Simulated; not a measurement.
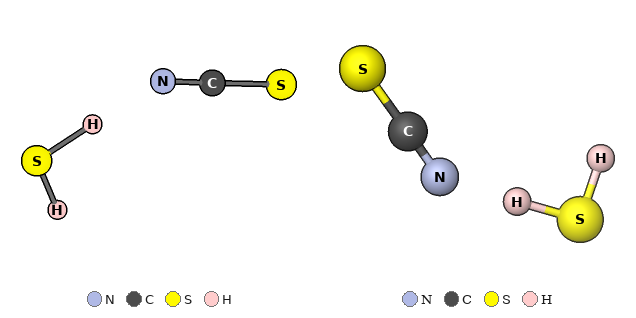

Both panels show the same species.

State: charge −1, singlet. The geometry was computed by an optimisation with PBE0-D4/def2-TZVPD. No frequency run is at hand to confirm it as a minimum.

Describe the molecule.

Formula CH₂NS₂⁻. Judged by distances it falls into 2 fragments: CNS, H2S. All atoms lie on one plane. Coordination: 1 C linear; 1 S bent.

Run time: the PBE0-D4/def2-TZVPD run behind this (6 atoms in its input) took 49 s of wall time on 2 threads of Arm Neoverse V2. The host was shared, and the program was a development build.
